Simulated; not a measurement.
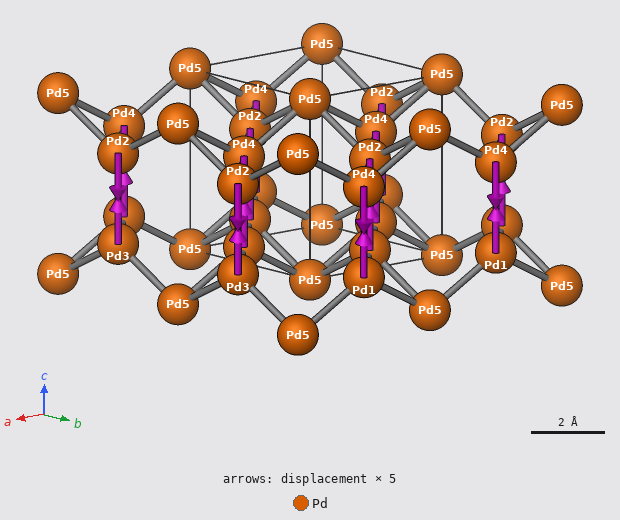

A relaxation of a crystal of Pd (built on the K_65 type) (coarse preliminary run). The starting structure is drawn; purple arrows show the displacements (the part carried along by the change of the cell is left out), 5 times their true length.

A ball-and-stick model of the cell of the calculation, repeated 2 × 2 × 1 with one cell outlined, seen from a free direction.

Case: K type (Cmmm, No. 65).

Computed with DFT PBE, scalar-relativistic, plane waves, PAW. (plane-wave cutoff 420 eV; k-point mesh 4 × 4 × 4; occupations gaussian; smearing width 0.1 eV; no spin polarisation; cell and atoms relaxed; force threshold 0.04 eV/Å; at most 70 steps)

Q: Describe the change and its energy.

A: The energy falls by 2.844 eV per cell of the calculation in 11 accepted moves (13 points after the start). The largest force component goes from 1.7 to 0.011 eV/Å. The pressure goes from 27.69 to −0.02 GPa. The SCF was repeated twice at an unchanged geometry on a basis and grid sized afresh for the cell, which shifted the energy by 90.2 meV per cell of the calculation at most. The largest moves relative to the cell, 0.29 Å, are those of Pd1, Pd2, Pd3 and Pd4. Pd1 goes along +c. The volume changes by +3.3 %, with a = b 4.218 → 3.787 Å (−10.2 %), c 5.307 → 6.288 Å (+18.5 %), γ 112.4° → 90.0°. Among the contacts that change: Pd1–Pd4 2.654 → 3.714 Å, Pd1–Pd3 3.504 → 2.679 Å, Pd1–Pd3 (another image) 2.348 → 2.677 Å, Pd1–Pd5 2.491 → 2.652 Å. New bonds form: Pd1–Pd3 (3.50 → 2.68 Å), Pd2–Pd4 (3.50 → 2.68 Å). Among the angles between lasting bonds that change: Pd5–Pd1–Pd5 115.6° → 91.1°, Pd4–Pd1–Pd5 122.2° → 134.4°, Pd3–Pd1–Pd5 118.1° → 120.3°. The space group (tolerance 0.01 Å) goes from Cmmm (No. 65) to P4/mmm (No. 123).

Limits of the set-up: the k-point mesh is coarse for a cell with partly filled bands.

The PBE cell relaxation behind this (5 atoms in its input) needed 37 s on one thread (processor not recorded). The program was a development build.
